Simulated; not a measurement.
```sh
dft run in.yaml --threads 2 --pin off --events-out ev --progress --plain --max-ram 4352MiB
```

```yaml
crystal:
  periodic: [false, false, false]
  atoms:
    - {symbol: B, position_ang: [-1.071641, 0.469095, -1.082495]}
    - {symbol: B, position_ang: [-0.151067, 0.075480, 0.134350]}
    - {symbol: N, position_ang: [0.644417, -0.264658, 1.185728]}
    - {symbol: H, position_ang: [-2.256440, 0.298853, -1.026511]}
    - {symbol: H, position_ang: [-0.595260, 0.942275, -2.074985]}
    - {symbol: H, position_ang: [0.871665, 0.370468, 1.935394]}
    - {symbol: H, position_ang: [1.063330, -1.176063, 1.290020]}
basis:
  gaussian: {orbitals: def2-TZVPP}
magnetization: {spin_polarized: true, initial_magnetization: 1}
hamiltonian: {xc: pbe0, dispersion: d4}
output: {orbitals: {seedname: orbitals}}
```

Describe the molecule in this file.

The molecule is B₂H₄N. The point group is C2v. It is an open-shell species. Coordination: 1 B trigonal planar; 1 B linear; 1 N trigonal planar.

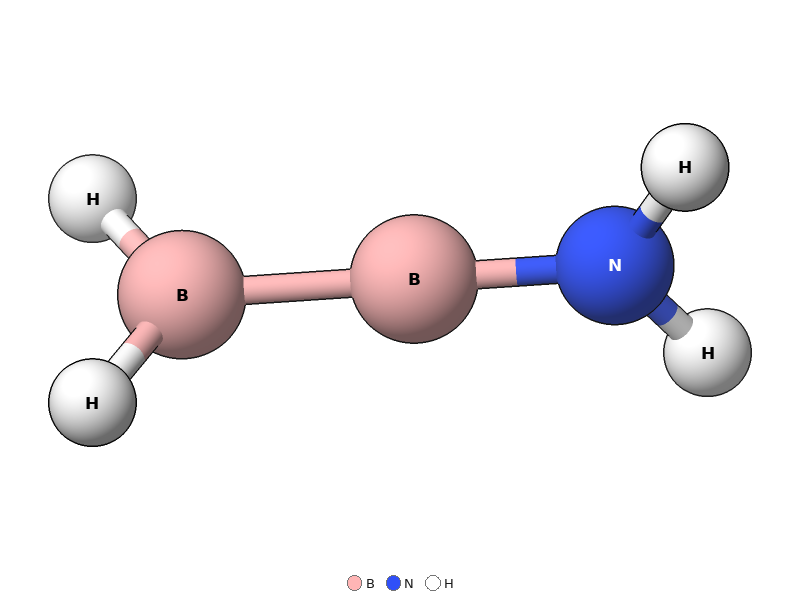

Time and hardware: the PBE0-D4/def2-TZVPP run behind this (7 atoms in its input) took 2.1 s (wall time) on 2 threads of Arm Neoverse V1. The host was shared with other jobs. The program was a development build.
